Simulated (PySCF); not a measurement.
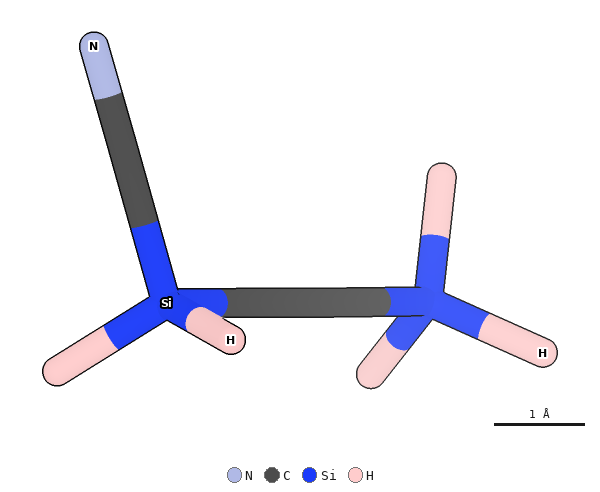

Fig. 1: The structure (stick view, seen at a tilt).

# Run report: C3H5NSi2, excited-state calculation

System: C3H5NSi2.
Method: TDA X3LYP/aug-cc-pVDZ, vertical, gas phase, core orbitals frozen in the response (PySCF 2.14.0).

The geometry comes from this level: GFN2-xTB. It belongs to a series of runs on one base structure; here: X3LYP/aug-cc-pVDZ; 6 states, TDA; aux def2-universal-jkfit.

### The input
```
{"job": {"kind": "uv", "xc": "X3LYP", "basis": "aug-cc-pVDZ", "nstates": 6, "ntriplets": 5, "tda": true, "scf": {"aux": "def2-universal-jkfit"}}, "charge": 0, "multiplicity": 1}
N     -3.585389     0.780808     1.504300
C     -2.913424     0.056593     0.924993
Si    -1.829873    -1.137691    -0.023360
C     -0.151405    -0.370581    -0.012129
C      0.951362     0.130518    -0.005413
Si     2.633031     0.907014     0.010370
H     -1.844563    -2.407835     0.706378
H     -2.370185    -1.226508    -1.382055
H      2.555464     2.136675     0.799731
H      3.557637    -0.055095     0.614998
H      3.002770     1.188772    -1.378846
```

The first line tells a small driver script what to run in PySCF; the rest is the geometry in Å.

Run as:
```bash
OMP_NUM_THREADS=1 python <driver script> task.json out
```

### What the program printed
```
final grid: 95328 points
cycle   1  E = -750.8200846272  dE =  4.690e-01  |g| = 4.788e-01  |ddm| = 2.232e+01
cycle   2  E = -750.6691098985  dE =  1.510e-01  |g| = 9.218e-01  |ddm| = 4.895e+00
cycle   3  E = -750.8742196285  dE = -2.051e-01  |g| = 2.074e-01  |ddm| = 2.946e+00
cycle   4  E = -750.8839615973  dE = -9.742e-03  |g| = 4.941e-02  |ddm| = 7.509e-01
cycle   5  E = -750.8843523668  dE = -3.908e-04  |g| = 3.345e-02  |ddm| = 2.961e-01
cycle   6  E = -750.8846320295  dE = -2.797e-04  |g| = 6.238e-03  |ddm| = 9.375e-02
cycle   7  E = -750.8846440051  dE = -1.198e-05  |g| = 8.755e-04  |ddm| = 3.736e-02
cycle   8  E = -750.8846442251  dE = -2.201e-07  |g| = 1.731e-04  |ddm| = 2.812e-03
cycle   9  E = -750.8846442350  dE = -9.876e-09  |g| = 2.927e-05  |ddm| = 9.984e-04
cycle  10  E = -750.8846442353  dE = -2.387e-10  |g| = 6.775e-06  |ddm| = 3.248e-04
converged SCF energy = -750.8846442353

Static polarisability (au): isotropic 93.657, principal 69.785 84.369 126.816

Singlet excitations
state   eV       nm        f      main configurations
  1   5.5697    222.6   0.00005   H->L 0.75, H-1->L+1 0.20
  2   5.7530    215.5   0.00024   H-1->L 0.49, H->L+1 0.46
  3   5.7698    214.9   0.00008   H-1->L+1 0.74, H->L 0.21
  4   6.7182    184.5   0.00042   H->L+2 0.95
  5   6.7442    183.8   0.01682   H-1->L+2 0.91
  6   7.0428    176.0   0.00085   H-2->L 0.22, H-2->L+2 0.17, H-3->L+1 0.15

Triplet excitations (Tamm-Dancoff, eV): 4.6600 5.0326 5.0404 5.5850 5.9327
```

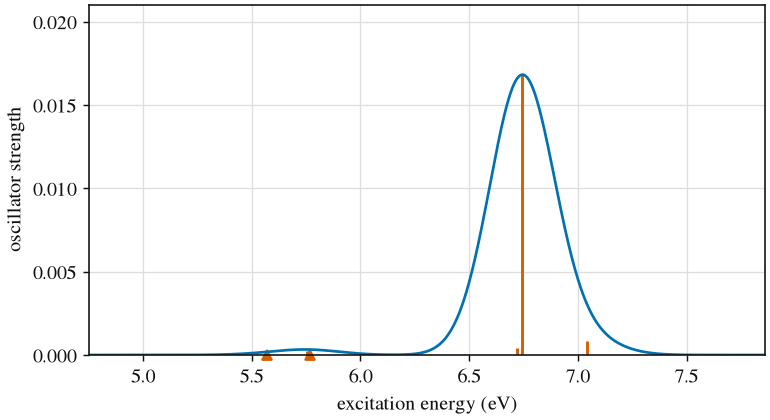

Fig. 2: Computed excitations as sticks (degenerate states added up, dark ones marked on the axis), with a Gaussian envelope of 0.35 eV full width at half maximum, scaled to the tallest. Of the 6 states the lowest lies at 5.57 eV (f = 0.000); the strongest line is at 6.74 eV, or 184 nm (f = 0.017).

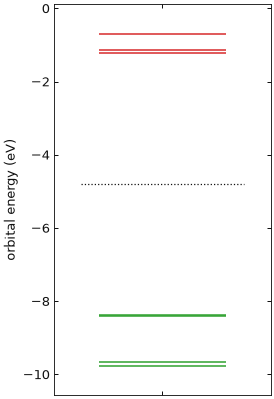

Fig. 3: Orbital energies near the frontier; the dotted line parts filled from empty levels, and levels within 0.02 eV of each other stand side by side. Highest filled −8.38 eV, lowest empty −1.21 eV, 7.17 eV apart.

### Summary

| quantity | value |
| --- | --- |
| outcome | converged |
| total energy | −750.884644 hartree |
| HOMO | −8.38 eV |
| LUMO | −1.21 eV |
| dipole moment | 3.94 D |
| mean polarisability | 93.66 a.u. |
| lowest singlet excitation | 5.57 eV |
| hardware | 1 CPU thread, shared host |
| wall time | 15 s |
| peak memory | 0.67 GiB |

### Notes

Settings chosen away from the usual ones: X3LYP/aug-cc-pVDZ; 6 states, TDA; aux def2-universal-jkfit.

Hardware used: one thread of Intel Xeon 6975P-C. The machine was shared with other jobs.
